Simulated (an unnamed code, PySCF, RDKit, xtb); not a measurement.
# Solving AlSiNH6Cl+, step by step, part 2 of 3

Given the formula AlSiNH6Cl+ (charge +1) and nothing else, which arrangement of the atoms is the most stable in the gas at 298.15 K, and what are its properties?

xtb, the unnamed code and PySCF; isolated molecules. The steps go on from the part before.

## Step 7: After refinement

```
label     spin  r2SCAN-D4/def2-SVP (kcal/mol)  B3LYP-D3(BJ)/def2-SVP, relaxed (kcal/mol)   time
c568d  singlet                            0.0                                        0.0   37 s
c895c  singlet                            0.1                                        1.0  8.4 s
c257a  singlet                            0.6                                        2.5   11 s
c785d  singlet                           11.7                                        9.2  9.3 s
c424a  singlet                           13.9                                       11.3   19 s
c424d  singlet                           16.6                                       14.8   16 s
```

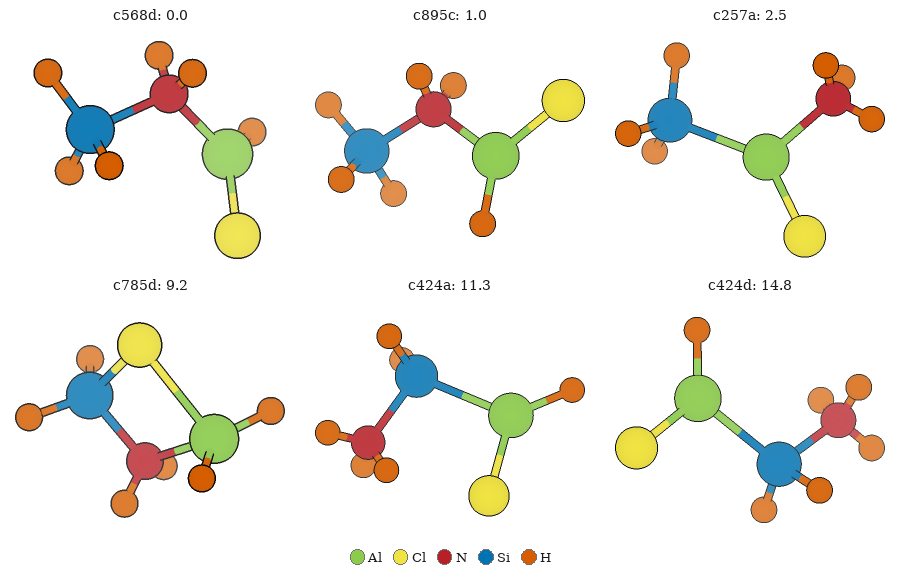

The relaxed structures, with energies at B3LYP-D3(BJ)/def2-SVP in kcal/mol.

## Step 8: Harmonic analysis of the finalists

The lowest few in one piece go on as finalists (c785d, c424a, c424d drop out). Harmonic vibrations at B3LYP-D3(BJ)/def2-SVP test each finalist and give the zero-point energy and the thermal terms. The first, c568d:

input.yaml reads:

```yaml
basis:
  gaussian:
    orbitals: def2-SVP
crystal:
  periodic: [false, false, false]
  atoms:
    - {symbol: Al, position_ang: [-0.002278, 1.055024, -1.942424]}
    - {symbol: Cl, position_ang: [-0.308445, -0.393130, -3.380043]}
    - {symbol: N, position_ang: [1.739394, 0.740677, -1.107560]}
    - {symbol: Si, position_ang: [2.075212, -1.035340, -0.535313]}
    - {symbol: H, position_ang: [2.366054, -1.764243, -1.784179]}
    - {symbol: H, position_ang: [3.209906, -0.921094, 0.404207]}
    - {symbol: H, position_ang: [0.798870, -1.418044, 0.109261]}
    - {symbol: H, position_ang: [1.860151, 1.381673, -0.309815]}
    - {symbol: H, position_ang: [2.490825, 1.002774, -1.763225]}
    - {symbol: H, position_ang: [-0.819141, 2.238117, -1.359965]}
total_charge: 1
scf:
  lower_state_search: off
hamiltonian:
  xc: {name: B3LYP}
  dispersion: d3bj
phonons: {}
```

Launch:

```sh
$ dft run input.yaml --threads 2 --pin off --max-ram 4350MiB --events-out events.jsonl --progress --plain --runs-dir runs
```

The log of the run (excerpt; [...] marks lines left out):

```text
Warning: RAYON_NUM_THREADS=2 ignored (pool sized by the plan → 2); use --threads N
Functional definition: B3LYP
  name "B3LYP"
[...]
999 factors; integrals over basis functions are off by at most 4.0e-4 eV
[...]
mean field -28573.04533817 eV, -1050.0400486720 hartree, gradient 3.3e-6 eV, S^2 0.000000; 0 other end points of the search recorded, 0 dependent functions left out
[...]
Atom 9 at    -0.819141     2.238117    -1.359965 Å, force     0.000012     0.000925    -0.000097 eV/Å
Dipole moment:     0.639574     0.578971     0.657298 e Å
Vibrations: 28.55 95.59 123.64 210.74 417.23 484.31 522.58 560.73 597.96 641.04 704.98 759.99 929.82 931.18 941.80 1031.89 1086.21 1562.67 2078.17 2283.74 2312.42 2332.35 3404.90 3461.98 cm⁻¹, zero-point energy 1.705059 eV
Checks for a lower state left out: stability, starts, cluster_reference, orbital_swaps, neighbouring_geometries, increment
```

Wall time 51 s (2 threads of Intel Xeon 6975P-C (Granite Rapids), shared host).

## Step 9: c895c is a saddle point: moving off it

The lowest mode of c895c is imaginary, 32i cm⁻¹. The structure is pushed 0.25 Å along it and relaxed again.

input.yaml reads:

```yaml
crystal:
  periodic: [false, false, false]
  atoms:
    - {symbol: Al, position_ang: [-0.183055, -0.035499, 1.069083]}
    - {symbol: Cl, position_ang: [1.852875, 0.150014, 1.364560]}
    - {symbol: N, position_ang: [-0.634058, 0.174665, -0.823724]}
    - {symbol: Si, position_ang: [-2.463296, 0.367762, -1.271847]}
    - {symbol: H, position_ang: [-3.060904, -0.907573, -0.826172]}
    - {symbol: H, position_ang: [-2.476160, 0.582840, -2.732598]}
    - {symbol: H, position_ang: [-0.240497, -0.626158, -1.356501]}
    - {symbol: H, position_ang: [-0.085315, 0.992064, -1.193479]}
    - {symbol: H, position_ang: [-2.890966, 1.556289, -0.470458]}
    - {symbol: H, position_ang: [-1.419129, -0.323455, 1.986434]}
basis:
  gaussian:
    orbitals: def2-SVP
total_charge: 1
hamiltonian:
  xc: {name: B3LYP}
  dispersion: d3bj
scf:
  lower_state_search: "off"
relax:
  f_tol: 0.003
```

Launch:

```sh
$ dft run input.yaml --threads 2 --pin off --max-ram 4350MiB --events-out events.jsonl --progress --plain --runs-dir runs
```

The log of the run (excerpt; [...] marks lines left out):

```text
Warning: RAYON_NUM_THREADS=2 ignored (pool sized by the plan → 2); use --threads N
[...]
Functional definition: B3LYP
  name "B3LYP"
[...]
999 factors; integrals over basis functions are off by at most 6.3e-4 eV
[...]
mean field -28573.01669103 eV, -1050.0389959092 hartree, gradient 3.8e-6 eV, S^2 0.000000; 0 other end points of the search recorded, 0 dependent functions left out
[...]
Atom 6 at    -0.786907    -1.158861    -1.267610 Å, force     0.000222    -0.000425     0.000221 eV/Å
Atom 7 at     0.089810     0.207745    -1.400416 Å, force     0.000027     0.000003    -0.000045 eV/Å
Atom 8 at    -1.816037     2.192772    -1.084590 Å, force    -0.000270    -0.000043     0.000033 eV/Å
Atom 9 at     0.069142    -1.793976     1.539361 Å, force     0.000248    -0.000512    -0.000038 eV/Å
Dipole moment:     0.043728    -0.676128    -0.846743 e Å
Checks for a lower state left out: stability, starts, cluster_reference, orbital_swaps, neighbouring_geometries, increment
```

Run time: 57 s. Hardware: 2 threads of Intel Xeon 6975P-C (Granite Rapids), shared host.

The energy changes by -0.96 kcal/mol.

## Step 10: Thermal terms of the finalists

At 298.15 K and 1 atm, ideal gas, rigid rotor and harmonic oscillator:

```
label                  SMILES     spin  point group  lowest mode (cm⁻¹)  zero-point (kcal/mol)  G − E (kcal/mol)
c568d   [SiH3][NH2+][AlH][Cl]  singlet           C1                  29                   39.3              18.2
c257a  [NH3+][Al]([SiH3])[Cl]  singlet           C1                  8i                   40.8              19.7
```

Chiral structures get −RT ln 2 for their mirror image.

c257a keeps an imaginary mode, a small one that points to a nearly free motion; the harmonic terms are rough for it.

## Step 11: Last filter: a higher level

Single points at CCSD(T)/def2-SVP + MP2/def2-TZVPP - MP2/def2-SVP on the refined geometries decide the order.

c568d, CCSD(T)/def2-SVP:

input.yaml reads:

```yaml
crystal:
  periodic: [false, false, false]
  atoms:
    - {symbol: Al, position_ang: [-0.002278, 1.055024, -1.942424]}
    - {symbol: Cl, position_ang: [-0.308445, -0.393130, -3.380043]}
    - {symbol: "N", position_ang: [1.739394, 0.740677, -1.107560]}
    - {symbol: Si, position_ang: [2.075212, -1.035340, -0.535313]}
    - {symbol: H, position_ang: [2.366054, -1.764243, -1.784179]}
    - {symbol: H, position_ang: [3.209906, -0.921094, 0.404207]}
    - {symbol: H, position_ang: [0.798870, -1.418044, 0.109261]}
    - {symbol: H, position_ang: [1.860151, 1.381673, -0.309815]}
    - {symbol: H, position_ang: [2.490825, 1.002774, -1.763225]}
    - {symbol: H, position_ang: [-0.819141, 2.238117, -1.359965]}
basis:
  gaussian:
    orbitals: def2-SVP
total_charge: 1
magnetization:
  spin_polarized: false
correlation:
  method: ccsd_t
  frozen_orbitals: {H: 0, Si: 5, Al: 5, Cl: 5, "N": 1}
```

Launch:

```sh
$ dft run input.yaml --threads 2 --pin off --max-ram 4350MiB --events-out events.jsonl --progress --plain --runs-dir runs
```

The log of the run (excerpt; [...] marks lines left out):

```text
Warning: RAYON_NUM_THREADS=2 ignored (pool sized by the plan → 2); use --threads N
Functional definition: HF
  name "HF"
[...]
934 factors; integrals over basis functions are off by at most 1.2e-3 eV
[...]
mean field -28512.87460481 eV, -1047.8288150062 hartree, gradient 1.6e-6 eV, S^2 0.000000; 0 other end points of the search recorded, 0 dependent functions left out
16 core orbitals not correlated: weight in the atoms' cores, before any rotation towards them, 1.000 or more for the frozen orbitals, at most 0.000 for the correlated occupied ones
reference -28512.87460481 eV, -1047.8288150062 hartree; 12, 12 occupied and 70, 70 virtual orbitals, 934 factors
second order -12.64104504 eV of doubles, -0.00000000 eV of singles
cycle   1  -13.65090736 eV  change    -1.0e0 eV  update   8.1e-2
[...]
cycle   9  -14.10844738 eV  change   -2.4e-6 eV  update   9.7e-6
perturbative correction -0.32200512 eV, -0.0118334699 hartree
Total energy: -28527.30505731 eV, -1048.3591243544 hartree
```

Wall time 2.2 s (2 threads of Intel Xeon 6975P-C (Granite Rapids), shared host).

## Step 12: c568d at MP2/def2-TZVPP

Edit input.yaml of step 11 so:

```diff
@@ -5,3 +5,3 @@
     - {symbol: Cl, position_ang: [-0.308445, -0.393130, -3.380043]}
-    - {symbol: "N", position_ang: [1.739394, 0.740677, -1.107560]}
+    - {symbol: N, position_ang: [1.739394, 0.740677, -1.107560]}
     - {symbol: Si, position_ang: [2.075212, -1.035340, -0.535313]}
@@ -15,3 +15,3 @@
   gaussian:
-    orbitals: def2-SVP
+    orbitals: def2-TZVPP
 total_charge: 1
@@ -20,3 +20,3 @@
 correlation:
-  method: ccsd_t
+  method: mp2
   frozen_orbitals: {H: 0, Si: 5, Al: 5, Cl: 5, "N": 1}
```

Launch:

```sh
$ dft run input.yaml --threads 2 --pin off --max-ram 4350MiB --events-out events.jsonl --progress --plain --runs-dir runs
```

The log of the run (excerpt; [...] marks lines left out):

```text
Warning: RAYON_NUM_THREADS=2 ignored (pool sized by the plan → 2); use --threads N
Functional definition: HF
  name "HF"
[...]
1384 factors; integrals over basis functions are off by at most 1.1e-3 eV
[...]
mean field -28524.12199298 eV, -1048.2421488978 hartree, gradient 4.1e-6 eV, S^2 0.000000; 0 other end points of the search recorded, 0 dependent functions left out
16 core orbitals not correlated: weight in the atoms' cores, before any rotation towards them, 1.000 or more for the frozen orbitals, at most 0.000 for the correlated occupied ones
reference -28524.12199298 eV, -1048.2421488978 hartree; 12, 12 occupied and 213, 213 virtual orbitals, 1384 factors
second order -16.28693969 eV of doubles, -0.00000000 eV of singles
Total energy: -28540.40893267 eV, -1048.8406828917 hartree
```

It took 2.9 s on 2 threads of Intel Xeon 6975P-C (Granite Rapids), shared host; peak memory 0.56 GiB.

## Step 13: c257a at CCSD(T)/def2-SVP

input.yaml reads:

```yaml
crystal:
  periodic: [false, false, false]
  atoms:
    - symbol: Al
      position_ang: [1.034741, 0.741156, -0.734956]
    - symbol: Cl
      position_ang: [1.969438, 1.670939, -2.337975]
    - symbol: "N"
      position_ang: [0.039105, 2.250543, 0.171963]
    - symbol: Si
      position_ang: [0.848860, -1.490712, 0.237698]
    - symbol: H
      position_ang: [-0.978243, 2.099004, 0.222573]
    - symbol: H
      position_ang: [0.177842, 3.140451, -0.327325]
    - symbol: H
      position_ang: [0.338347, 2.411747, 1.144122]
    - symbol: H
      position_ang: [2.228010, -1.924043, 0.580990]
    - symbol: H
      position_ang: [0.221392, -2.355493, -0.795052]
    - symbol: H
      position_ang: [-0.009303, -1.359272, 1.446347]
basis:
  gaussian:
    orbitals: def2-SVP
total_charge: 1
correlation:
  method: ccsd_t
  frozen_orbitals: {H: 0, Si: 5, Al: 5, Cl: 5, "N": 1}
```

Launch:

```sh
$ dft run input.yaml --threads 2 --pin off --max-ram 4350MiB --events-out events.jsonl --progress --plain --runs-dir runs
```

The log of the run (excerpt; [...] marks lines left out):

```text
Warning: RAYON_NUM_THREADS=2 ignored (pool sized by the plan → 2); use --threads N
Functional definition: HF
  name "HF"
[...]
939 factors; integrals over basis functions are off by at most 1.1e-3 eV
[...]
mean field -28512.65585086 eV, -1047.8207759467 hartree, gradient 1.7e-6 eV, S^2 0.000000; 0 other end points of the search recorded, 0 dependent functions left out
16 core orbitals not correlated: weight in the atoms' cores, before any rotation towards them, 1.000 or more for the frozen orbitals, at most 0.000 for the correlated occupied ones
reference -28512.65585086 eV, -1047.8207759467 hartree; 12, 12 occupied and 70, 70 virtual orbitals, 939 factors
second order -12.66484073 eV of doubles, -0.00000000 eV of singles
cycle   1  -13.74516022 eV  change    -1.1e0 eV  update   8.2e-2
[...]
cycle   9  -14.19500043 eV  change   -3.5e-6 eV  update   1.1e-5
perturbative correction -0.33382780 eV, -0.0122679455 hartree
Total energy: -28527.18467908 eV, -1048.3547005361 hartree
```

Wall time 2.3 s (2 threads of Intel Xeon 6975P-C (Granite Rapids), shared host).

## Step 14: Free energies and the winner

Energies in kcal/mol from c568d; G adds the thermal terms to the CCSD(T)/def2-SVP + MP2/def2-TZVPP - MP2/def2-SVP energy. The columns left of the relaxed level are at the tight-binding geometries.

```
label                  SMILES     spin  GFN2-xTB  HF/STO-3G  r2SCAN-D4/def2-SVP  B3LYP-D3(BJ)/def2-SVP  HF/def2-SVP  MP2/def2-SVP  CCSD(T)/def2-SVP + MP2/def2-TZVPP - MP2/def2-SVP    G  share at equilibrium     T1
c568d   [SiH3][NH2+][AlH][Cl]  singlet       0.0        0.0                 0.0                    0.0          0.0           0.0                                               0.0  0.0               100.0 %  0.010
c257a  [NH3+][Al]([SiH3])[Cl]  singlet      19.4       16.3                 0.6                    2.5          5.0           4.5                                               3.5  5.0               < 0.1 %  0.011
```

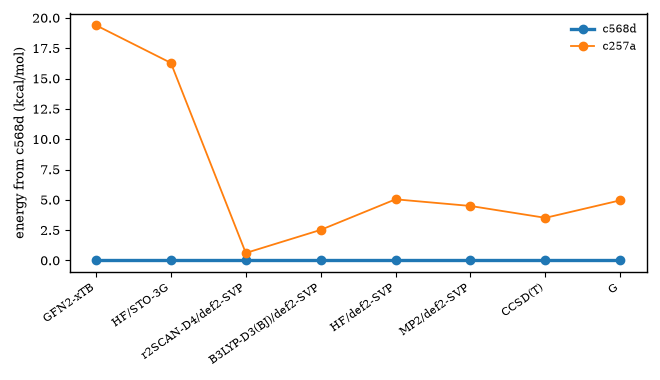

The finalists at each level, measured from c568d.

Lowest found: c568d, `[SiH3][NH2+][AlH][Cl]`, a singlet of point group C1. Bond lengths: Al1–Cl2 2.063 Å, Al1–N3 1.957 Å, N3–Si4 1.896 Å, Si4–H5 1.475 Å, Si4–H6 1.478 Å, Si4–H7 1.480 Å, N3–H8 1.030 Å, N3–H9 1.031 Å, Al1–H10 1.551 Å. Some angles: Cl2–Al1–N3 108.5°, Al1–N3–Si4 115.9°, Cl2–Al1–H10 136.0°, N3–Al1–H10 115.5°, Al1–N3–H8 109.6°, Al1–N3–H9 109.7°, Si4–N3–H8 109.2°, Si4–N3–H9 107.5°, N3–Si4–H5 104.0°, N3–Si4–H6 104.8°.

```xyz
10

Al   -0.0023    1.0550   -1.9424
Cl   -0.3084   -0.3931   -3.3800
N     1.7394    0.7407   -1.1076
Si    2.0752   -1.0353   -0.5353
H     2.3661   -1.7642   -1.7842
H     3.2099   -0.9211    0.4042
H     0.7989   -1.4180    0.1093
H     1.8602    1.3817   -0.3098
H     2.4908    1.0028   -1.7632
H    -0.8191    2.2381   -1.3600
```

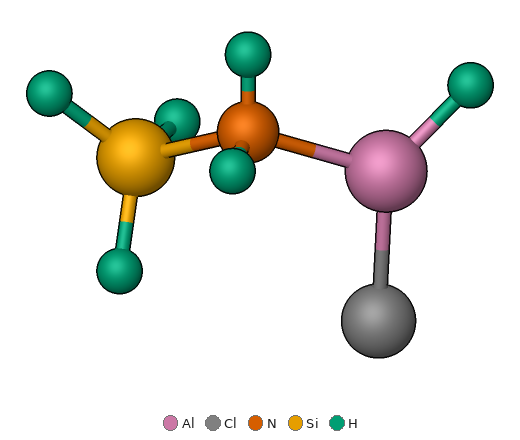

The lowest structure found, seen from a chosen angle (aluminium pink, chlorine grey, nitrogen orange, silicon amber, hydrogen teal).

## Step 15: Density, orbitals and dipole (PBE0/def2-TZVPD)

input.yaml reads:

```yaml
crystal:
  periodic: [false, false, false]
  atoms:
    - {symbol: Al, position_ang: [-0.002278, 1.055024, -1.942424]}
    - {symbol: Cl, position_ang: [-0.308445, -0.393130, -3.380043]}
    - {symbol: "N", position_ang: [1.739394, 0.740677, -1.107560]}
    - {symbol: Si, position_ang: [2.075212, -1.035340, -0.535313]}
    - {symbol: H, position_ang: [2.366054, -1.764243, -1.784179]}
    - {symbol: H, position_ang: [3.209906, -0.921094, 0.404207]}
    - {symbol: H, position_ang: [0.798870, -1.418044, 0.109261]}
    - {symbol: H, position_ang: [1.860151, 1.381673, -0.309815]}
    - {symbol: H, position_ang: [2.490825, 1.002774, -1.763225]}
    - {symbol: H, position_ang: [-0.819141, 2.238117, -1.359965]}
basis:
  gaussian: {orbitals: def2-TZVPD}
total_charge: 1
hamiltonian: {xc: pbe0}
output: {forces: true, orbitals: {seedname: orbitals}}
```

Launch:

```sh
$ dft run input.yaml --threads 2 --pin off --max-ram 4350MiB --events-out events.jsonl --progress --plain --runs-dir runs
```

The log of the run (excerpt; [...] marks lines left out):

```text
Warning: RAYON_NUM_THREADS=2 ignored (pool sized by the plan → 2); use --threads N
Functional definition: PBE0
  name "PBE0"
[...]
1383 factors; their error is unknown
[...]
mean field -28570.20523704 eV, -1049.9356768807 hartree, gradient 1.7e-5 eV, S^2 0.000000; 0 other end points of the search recorded, 0 dependent functions left out
[...]
reference -28570.20528023 eV, -1049.9356784677 hartree; 28, 28 occupied and 195, 195 virtual orbitals, 1383 factors
[...]
Atom 5 at     3.209906    -0.921094     0.404207 Å, force    -0.056291    -0.003766    -0.042785 eV/Å
Atom 6 at     0.798870    -1.418044     0.109261 Å, force     0.050833     0.016515    -0.031166 eV/Å
Atom 7 at     1.860151     1.381673    -0.309815 Å, force    -0.043813    -0.218757    -0.238370 eV/Å
Atom 8 at     2.490825     1.002774    -1.763225 Å, force    -0.232680    -0.121051     0.196425 eV/Å
Atom 9 at    -0.819141     2.238117    -1.359965 Å, force    -0.011412     0.036065     0.010214 eV/Å
Dipole moment:     0.627660     0.560216     0.656188 e Å
```

Run time: 4.8 s. Hardware: 2 threads of Intel Xeon 6975P-C (Granite Rapids), shared host; peak memory 0.67 GiB.

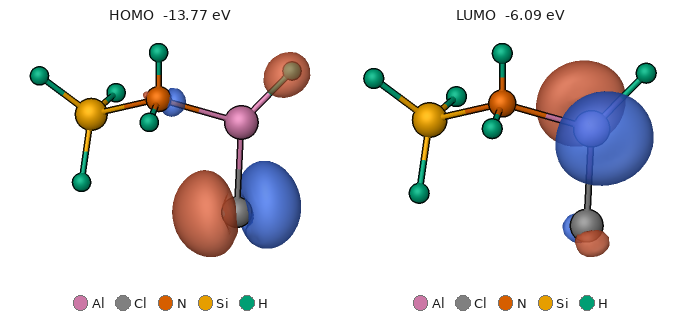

Frontier orbitals of this run, surfaces at ±0.2 Å^-3/2.

(Part 2 of 3 ends here.)
